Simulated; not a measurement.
# States layer by layer in S/Ta(110)

The density of states of S/Ta(110), projected onto the atoms of each layer (RPBE, 6 × 6 k-points in the plane). Symbols along the top name the layers, the dashed line is the Fermi level. The brightest or darkest 1 % of values share one colour.

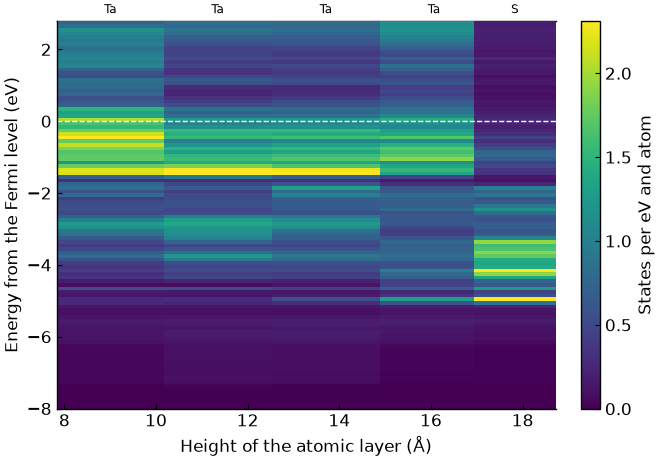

The filled S states in this window gather around −3.9 eV: 48 % of them lie within 0.75 eV of it. Within 1 eV of the Fermi level the Ta layer at 9.0 Å has the most states, 1.45 per eV and atom, and the S layer at 17.8 Å the fewest, 0.29. There is one S atom to 15.5 Å² of surface. S sits on the upper face alone, in hollows; whether it would rather sit elsewhere isn't told here. The lower face is bare. Only some of the empty bands were computed, so the map stops below the last of them and may lack states near its top. Spin–orbit coupling is left out.

Measured cost: 5.8 min on 4 threads of Arm Neoverse V2, shared host (relaxation of atoms and DOS, RPBE, Ta8S, 18 atoms, k-mesh 6×6×1, cutoff 420 eV).
